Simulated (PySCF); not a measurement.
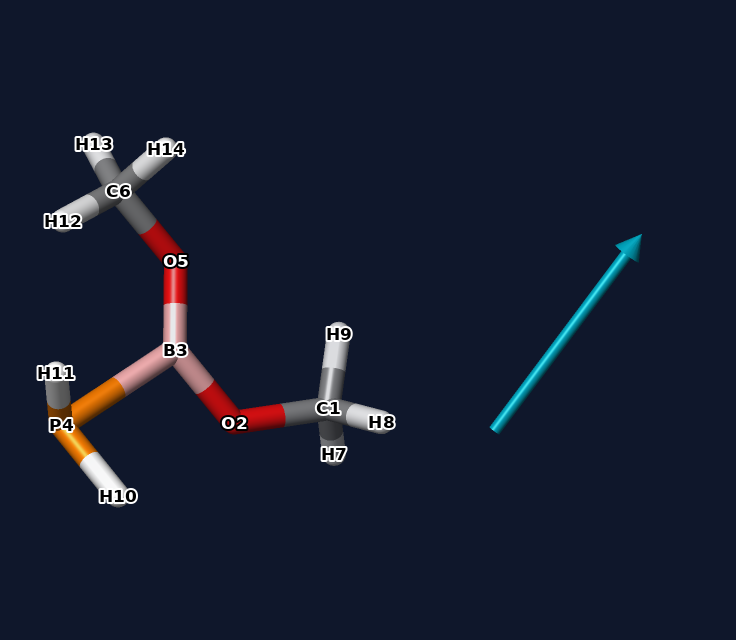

The arrow beside the molecule shows the direction of the dipole moment, from the negative to the positive end (its length means nothing). Geometry: a frame of a GFN2-xTB molecular-dynamics simulation, not a minimum. Method: PBE0/pcSseg-1, gas phase (PySCF 2.14.0).

> How large is the dipole moment?

3.38 D; it points from the side of H10 to the side of H14 (the outermost atoms at the two ends).

The PBE0/pcSseg-1 NMR shielding run behind this (14 atoms in its input) took 40 s of wall time on one thread (processor not recorded).
